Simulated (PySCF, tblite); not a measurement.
# AgH4O4−: geometry, vibrations, single-point energies

What do calculations give for the geometry, vibrations, single-point energies of AgH4O4− (`[OH][Ag-]([OH])([OH])[OH]`)?

Computed with tblite 0.8.0 and PySCF 2.14.0 and routines of our own; the level stands in each step. Atoms count from 0.

5 further runs of the same task are left out: 5 for a known fault of the program.

## (1) The starting structure

9 atoms, charge -1, multiplicity 1; geometry from: start built from the parent or by distance geometry.

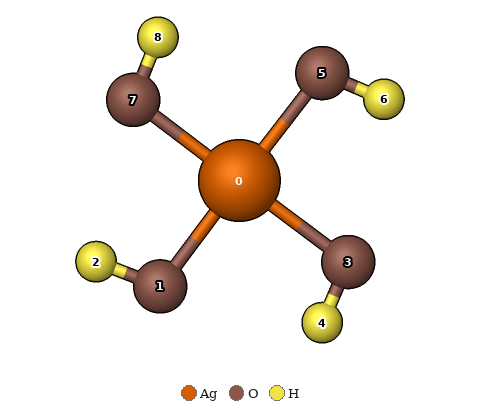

The starting geometry (silver orange, oxygen brown, hydrogen yellow); sticks join atoms by distance alone.

## (2) Optimising the geometry with GFN2-xTB

Job settings and geometry (Å):

```
{"job": {"kind": "relax", "xc": "GFN2-xTB", "basis": "xTB"}, "charge": -1, "multiplicity": 1}
Ag     0.015800    -0.006200    -0.001000
O      1.872800     0.425600    -0.078100
H      2.343900    -0.442000    -0.066900
O     -0.418700     1.899500     0.000100
H      0.431700     2.323600    -0.005800
O     -1.895300    -0.419000     0.052200
H     -2.326400     0.440700     0.050900
O      0.428500    -1.875800    -0.009800
H     -0.425100    -2.334600     0.007800
```

Started as:

```bash
> OMP_NUM_THREADS=1 python redox_run.py task.json out
```

One launch serves the whole session: the jobs run in the order shown.

The program printed:

```text
step      E/eV     max force
  0    -609.09248    1.245
  1    -609.12157    0.296
  2    -609.12431    0.115
  3    -609.12484    0.048
  4    -609.12501    0.061
  5    -609.12533    0.065
  6    -609.12543    0.035
  7    -609.12548    0.019
  8    -609.12553    0.027
  9    -609.12560    0.043
 10    -609.12566    0.037
 11    -609.12569    0.017
 12    -609.12571    0.016
 13    -609.12573    0.017
 14    -609.12575    0.026
 15    -609.12578    0.021
 16    -609.12578    0.007
```

Along the way:

| step | energy from step 0 (eV) | largest force (eV/Å) |
| --- | --- | --- |
| 0 | 0.0000 | 1.2447 |
| 1 | -0.0291 | 0.2965 |
| 2 | -0.0318 | 0.1155 |
| 3 | -0.0324 | 0.0484 |
| 4 | -0.0325 | 0.0614 |
| 5 | -0.0328 | 0.0651 |
| 6 | -0.0330 | 0.0355 |
| 7 | -0.0330 | 0.0187 |
| 8 | -0.0331 | 0.0274 |
| 9 | -0.0331 | 0.0429 |
| 10 | -0.0332 | 0.0371 |
| 11 | -0.0332 | 0.0166 |
| 12 | -0.0332 | 0.0162 |
| 13 | -0.0332 | 0.0173 |
| 14 | -0.0333 | 0.0261 |
| 15 | -0.0333 | 0.0206 |
| 16 | -0.0333 | 0.0066 |

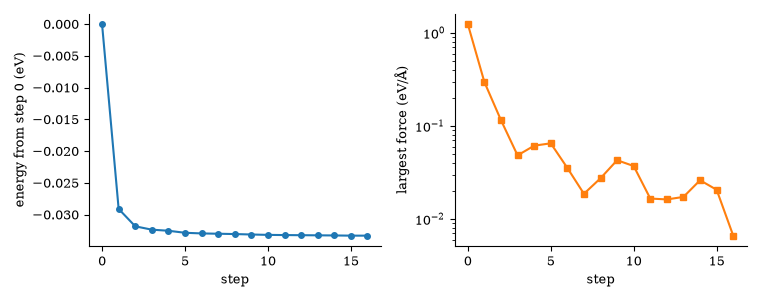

Energy and force, step by step.

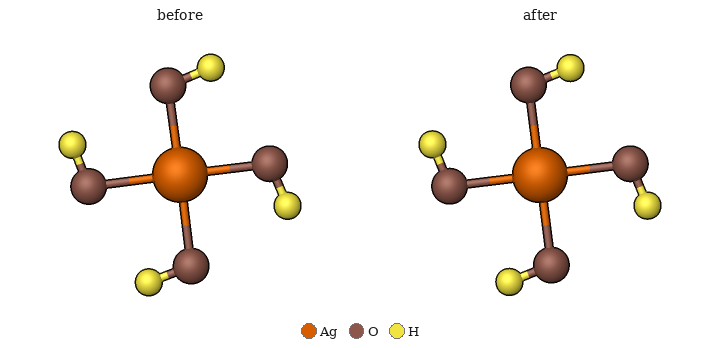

The geometry before (left) and after (right).

Distances of close pairs at the start and the end, largest changes first:

| bond | before (Å) | after (Å) | change (Å) |
| --- | --- | --- | --- |
| O1–H2 | 0.987 | 0.960 | -0.027 |
| Ag0–O5 | 1.956 | 1.930 | -0.026 |
| Ag0–O3 | 1.955 | 1.930 | -0.024 |
| Ag0–O1 | 1.908 | 1.930 | +0.022 |
| Ag0–O7 | 1.915 | 1.931 | +0.016 |
| O3–H4 | 0.950 | 0.960 | +0.010 |
| O7–H8 | 0.969 | 0.960 | -0.009 |
| O5–H6 | 0.962 | 0.960 | -0.002 |

The next job starts from the end point, and lists it.

## (3) Infrared spectrum with GFN2-xTB

Job settings and geometry (Å):

```
{"job": {"kind": "ir", "xc": "GFN2-xTB", "basis": "xTB"}, "charge": -1, "multiplicity": 1}
Ag     0.002424     0.001361    -0.005692
O      1.885348     0.421220    -0.060437
H      2.328346    -0.430385    -0.073794
O     -0.416386     1.885704     0.004273
H      0.434768     2.329351    -0.016103
O     -1.880385    -0.418064     0.048126
H     -2.322356     0.434098     0.056715
O      0.422695    -1.882954    -0.015436
H     -0.427321    -2.328344     0.011989
```

The program printed:

```text
mode    cm-1     km/mol
  1     158.3      0.00
  2     206.9      0.00
  3     214.7      0.62
  4     223.2      4.24
  5     223.4      4.25
  6     332.9      0.01
  7     378.9      0.00
  8     389.3      0.01
  9     389.7      0.02
 10     417.1      0.00
 11     444.2    725.96
 12     478.2    150.43
 13     478.9    150.17
 14     709.5      0.01
 15     712.2      0.02
 16     750.6    276.60
 17     750.8    277.80
 18    3617.1      0.11
 19    3618.5      5.99
 20    3618.9      6.20
 21    3623.8      0.01
ZPE 130.017  H(298)-E 154.544  G(298)-E 49.125 kJ/mol  S 353.58 J/(mol K)
```

The strongest bands and the atoms that carry them (share of the mass-weighted mode):

| cm⁻¹ | km/mol | atoms |
| --- | --- | --- |
| 223 | 4.2 | O1 29 %, O5 28 %, O7 10 %, Ag0 10 % |
| 444 | 726.0 | H4 21 %, H2 21 %, H6 21 %, H8 21 % |
| 478 | 150.4 | O3 31 %, O7 31 %, Ag0 26 % |
| 479 | 150.2 | O5 31 %, O1 31 %, Ag0 26 % |
| 751 | 276.6 | H4 37 %, H8 36 % |
| 751 | 277.8 | H2 36 %, H6 36 % |
| 3618 | 6.0 | H8 50 %, H4 42 % |
| 3619 | 6.2 | H6 51 %, H2 41 % |

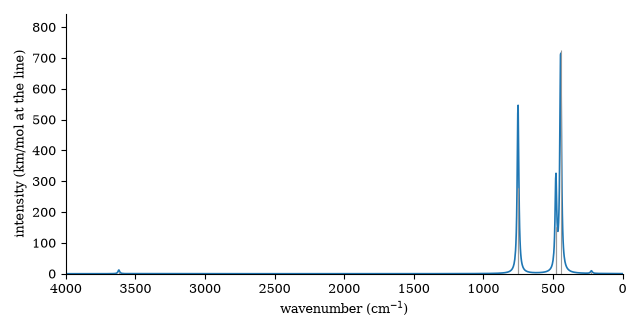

The infrared spectrum from these modes, unscaled. Lines are broadened to a width of 14 cm⁻¹ (Lorentzian).

## (4) Optimising the geometry at BP86-D3(BJ)/ma-def2-SVP

The job, as its differences from that of step 3:

```diff
@@ -1,2 +1,2 @@
-{"job": {"kind": "ir", "xc": "GFN2-xTB", "basis": "xTB"}, "charge": -1, "multiplicity": 1}
+{"job": {"xc": "BP86", "basis": "ma-def2-SVP", "d3": "d3bj", "grid": 1, "kind": "geom"}, "charge": -1, "multiplicity": 1}
 Ag     0.002424     0.001361    -0.005692
```

The program printed:

```text
step   0  E = -450.20051403  max force = 0.023671
step   1  E = -450.21007220  max force = 0.009871
step   2  E = -450.21216838  max force = 0.002358
step   3  E = -450.21228207  max force = 0.000616
step   4  E = -450.21229905  max force = 0.000356
step   5  E = -450.21233508  max force = 0.000050
step   6  E = -450.21233592  max force = 0.000043
optimisation converged
```

Wall time 57 s (1 thread of Arm Neoverse V1, shared host); peak memory 0.43 GiB.

Relaxation path:

| step | energy from step 0 (eV) | largest force component (eV/Å) |
| --- | --- | --- |
| 0 | 0.0000 | 1.2172 |
| 1 | -0.2601 | 0.5076 |
| 2 | -0.3171 | 0.1213 |
| 3 | -0.3202 | 0.0317 |
| 4 | -0.3207 | 0.0183 |
| 5 | -0.3217 | 0.0026 |
| 6 | -0.3217 | 0.0022 |

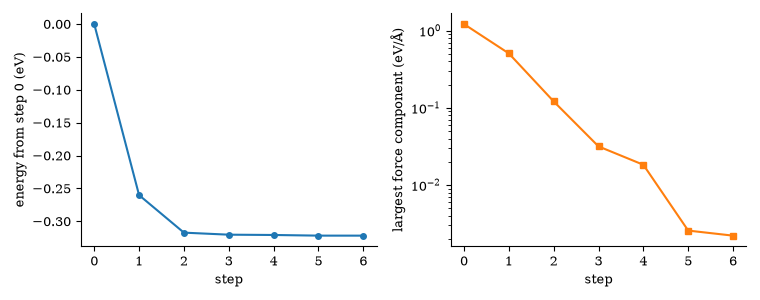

Energy and largest force along the relaxation.

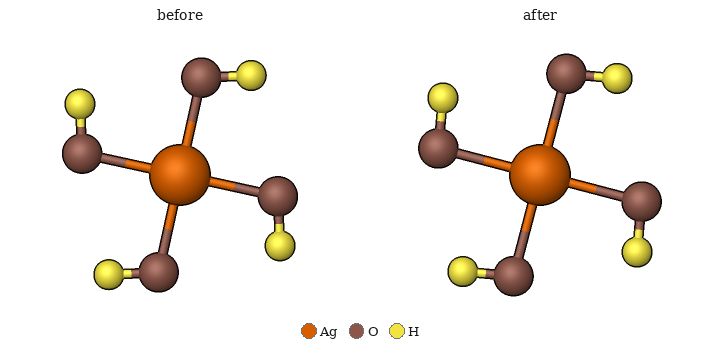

The geometry before (left) and after (right).

Distances of close pairs at the start and the end, largest changes first:

| bond | before (Å) | after (Å) | change (Å) |
| --- | --- | --- | --- |
| Ag0–O5 | 1.930 | 2.024 | +0.095 |
| Ag0–O1 | 1.930 | 2.024 | +0.094 |
| Ag0–O3 | 1.930 | 2.024 | +0.094 |
| Ag0–O7 | 1.931 | 2.024 | +0.094 |
| O5–H6 | 0.960 | 0.979 | +0.019 |
| O7–H8 | 0.960 | 0.979 | +0.019 |
| O1–H2 | 0.960 | 0.979 | +0.019 |
| O3–H4 | 0.960 | 0.979 | +0.019 |

The next job starts from the end point, and lists it.

| at the end point | value |
| --- | --- |
| point group (found at 0.08 Å tolerance) | C4h |
| rotational constants (GHz, main isotopes) | 3.545, 3.544, 1.772 |

## (5) Single point (AgH₄O₄−): PBE0-D3(BJ)/ma-def2-SVP

Geometry: BP86-D3(BJ)/ma-def2-SVP.

Job settings and geometry (Å):

```
{"job": {"kind": "sp", "xc": "PBE0", "basis": "ma-def2-SVP", "d3": "d3bj", "grid": 2}, "charge": -1, "multiplicity": 1}
Ag     0.002847     0.001407    -0.005099
O      1.994334     0.363296    -0.026263
H      2.325762    -0.558187    -0.023643
O     -0.359013     1.992935    -0.016740
H      0.562453     2.323974    -0.034470
O     -1.988634    -0.360574     0.016048
H     -2.320133     0.560885     0.014315
O      0.364590    -1.990143     0.006628
H     -0.556944    -2.321033     0.023831
```

The program printed:

```text
coarse grid: 38816 points
cycle   1  E = -448.4533837001  dE = -1.152e+01  |g| = 2.070e+00  |ddm| = 5.835e+00
cycle   2  E = -424.3337156097  dE =  2.412e+01  |g| = 6.264e+00  |ddm| = 2.110e+01
cycle   3  E = -449.1540738956  dE = -2.482e+01  |g| = 1.445e+00  |ddm| = 2.080e+01
cycle   4  E = -449.5707410388  dE = -4.167e-01  |g| = 7.252e-01  |ddm| = 1.765e+00
cycle   5  E = -449.7128687151  dE = -1.421e-01  |g| = 1.841e-01  |ddm| = 1.016e+00
cycle   6  E = -449.7203145985  dE = -7.446e-03  |g| = 2.771e-02  |ddm| = 1.447e-01
cycle   7  E = -449.7205346848  dE = -2.201e-04  |g| = 4.314e-03  |ddm| = 3.186e-02
cycle   8  E = -449.7205355738  dE = -8.890e-07  |g| = 4.551e-03  |ddm| = 7.345e-03
cycle   9  E = -449.7205398453  dE = -4.271e-06  |g| = 8.335e-04  |ddm| = 3.532e-03
final grid: 80760 points
cycle  10  E = -449.7204980036  dE =  4.928e-07  |g| = 1.852e-03  |ddm| = 2.817e-03
cycle  11  E = -449.7204946480  dE =  3.356e-06  |g| = 4.403e-03  |ddm| = 5.528e-03
cycle  12  E = -449.7204987195  dE = -4.072e-06  |g| = 3.124e-04  |ddm| = 3.819e-03
cycle  13  E = -449.7204987403  dE = -2.085e-08  |g| = 2.290e-05  |ddm| = 2.548e-04
cycle  14  E = -449.7204987406  dE = -2.884e-10  |g| = 1.883e-05  |ddm| = 5.927e-05
converged SCF energy = -449.7204987406
```

Run time: 4.4 s. Hardware: 1 thread of Arm Neoverse V1, shared host; peak memory 0.54 GiB.

## (6) Single point (AgH4O4 radical): PBE0-D3(BJ)/ma-def2-SVP

Geometry: BP86-D3(BJ)/ma-def2-SVP, that of another charge or spin state.

The job, as its differences from that of step 5:

```diff
@@ -1,2 +1,2 @@
-{"job": {"kind": "sp", "xc": "PBE0", "basis": "ma-def2-SVP", "d3": "d3bj", "grid": 2}, "charge": -1, "multiplicity": 1}
+{"job": {"kind": "sp", "xc": "PBE0", "basis": "ma-def2-SVP", "d3": "d3bj", "grid": 2}, "charge": 0, "multiplicity": 2}
 Ag     0.002847     0.001407    -0.005099
```

The program printed:

```text
final grid: 80760 points
cycle   1  E = -449.5365090454  dE =  2.886e-09  |g| = 8.560e-05  |ddm| = 9.918e-05
converged SCF energy = -449.5365090454
```

It took 2.4 min on 1 thread of Arm Neoverse V1, shared host; peak memory 0.57 GiB.

(Part 1 of 2 ends here.)
